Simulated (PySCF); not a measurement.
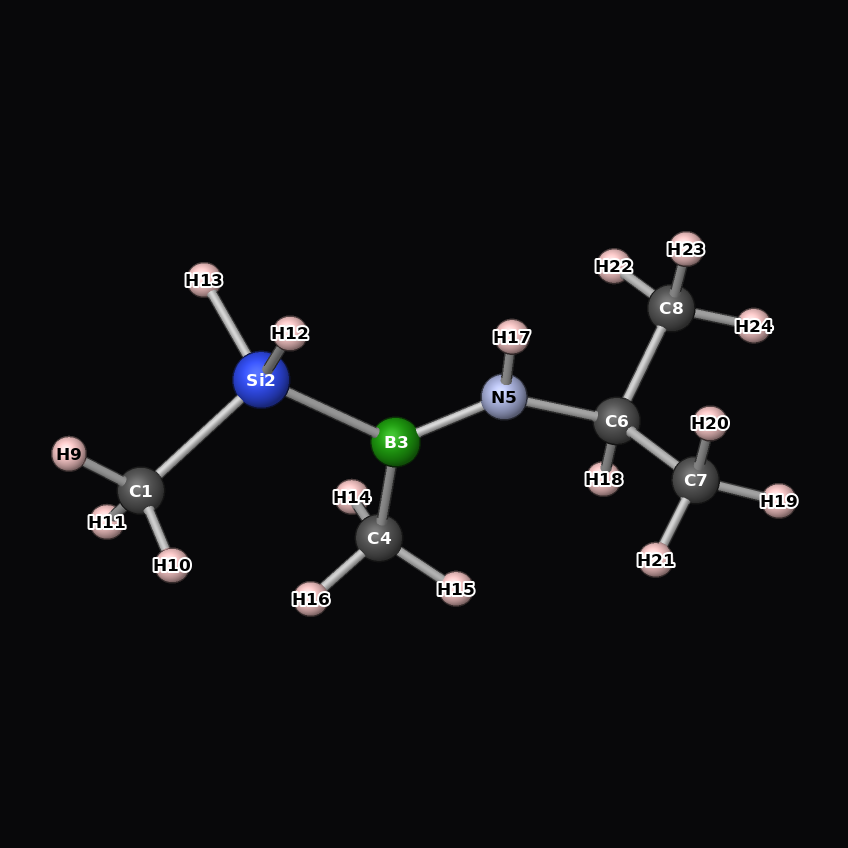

The questions are on IAO charges. The geometry was computed by an optimisation with GFN2-xTB. No frequency run is at hand to confirm it as a minimum. Properties computed with PBE0/pcSseg-1, gas phase (PySCF 2.14.0).

Question: Which atom carries the highest charge (most positive or least negative)?

Answer: Si2 (0.58 e).

Question: And the lowest?

Answer: C1 (−0.70 e).

Give the IAO charges atom by atom.

```
atom  value (e)
  C1      −0.70
 Si2       0.58
  B3      −0.02
  C4      −0.56
  N5      −0.33
  C6       0.02
  C7      −0.42
  C8      −0.42
  H9       0.15
 H10       0.15
 H11       0.15
 H12      −0.13
 H13      −0.12
 H14       0.16
 H15       0.14
 H16       0.15
 H17       0.25
 H18       0.14
 H19       0.14
 H20       0.13
 H21       0.15
 H22       0.15
 H23       0.13
 H24       0.14
```

The geometry is semi-empirical. Around B, Si such bond lengths and angles can be off by a tenth of an ångström or more and by several degrees, and values that hang on the shape move with them.

A run of the PBE0/pcSseg-1 NMR shielding calculation behind this (24 atoms in its input) took 77 s of wall time on one thread of Arm Neoverse N1, with a peak memory of 0.93 GiB. The host was shared with other jobs, which can slow a run.
